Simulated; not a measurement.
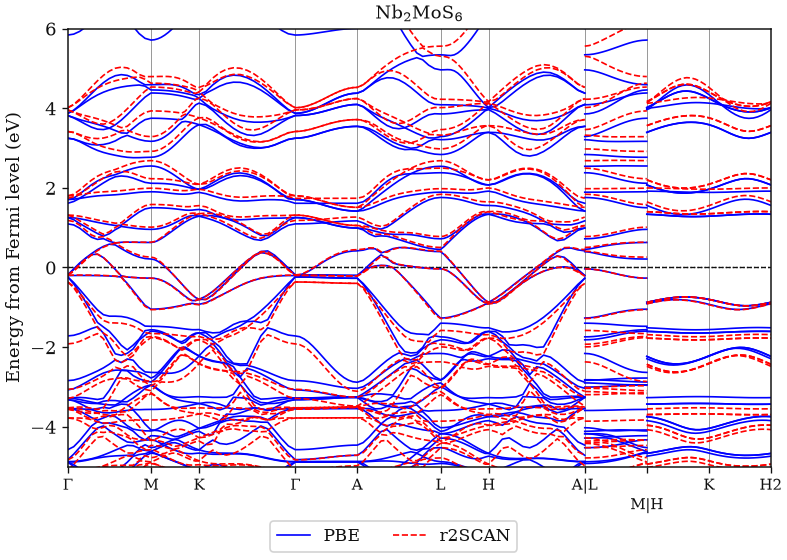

Band structures of Nb₂MoS₆, space group P-31m, 9 atoms in the cell, by two methods on the same cell. Each is counted from its own Fermi level.

Q: What changes from one method to the other?

A: Both give a metal. The 8 bands that come within 1 eV of the Fermi level differ by 0.07 eV on average and by 0.19 eV at most (between H and A).

Settings. PBE: DFT PBE, scalar-relativistic, plane waves, PAW, no spin polarisation, 12×12×6 k mesh, 420 eV cutoff, Gaussian smearing of 0.1 eV. r2SCAN: DFT r2SCAN, scalar-relativistic, plane waves, PAW, no spin polarisation, 12×12×6 k mesh, 500 eV cutoff.

The structure is an invented one, so it need not be a known or stable phase.

Of two timed runs behind this (inputs of 9 atoms), the shorter needed 6.6 min of wall time and the longer 9.9 min, on one thread of AMD EPYC 7R43 (Zen 3). The hosts were shared, and the program was a development build.
